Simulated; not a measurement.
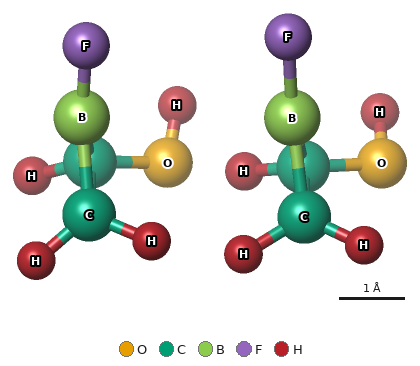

Two geometries of C2H4BFO, drawn at one scale. One is the start of a relaxation, the other its converged end. The picture is a ball-and-stick view, seen from a free direction.

Computed with an electronic-structure code, RKS B3LYP/def2-SVP. Settings: no spin polarisation; force threshold 0.015 eV/Å; at most 40 steps.

**Which of the two is the end point?**

The left one is the relaxed one. The run prepares an end point of a later path (torsion) calculation, from a guessed geometry. Over 13 accepted moves (14 points after the start) the energy falls by 1.139 eV. Largest force component: 4.7 eV/Å at the start, 0.0058 eV/Å at the end. The line search rejected the trial step at point 4 of the run. The atom that moves furthest after the best rigid fit is the F atom (0.24 Å). Largest moves by element: F 0.24 Å, H 0.23 Å, O 0.20 Å, C 0.13 Å, B 0.03 Å. Among the contacts that change: B–F 1.502 → 1.316 Å, C–C 1.460 → 1.584 Å, H–O 1.054 → 0.966 Å, C–O 1.346 → 1.406 Å. Bond angles that change, for instance: B–C–H 113.3° → 126.4°, C–C–H 118.4° → 111.1°, C–B–C 55.8° → 62.6°. Groups turn about C–O by about 30°. The run took of the order of 60 core-seconds on a shared host.
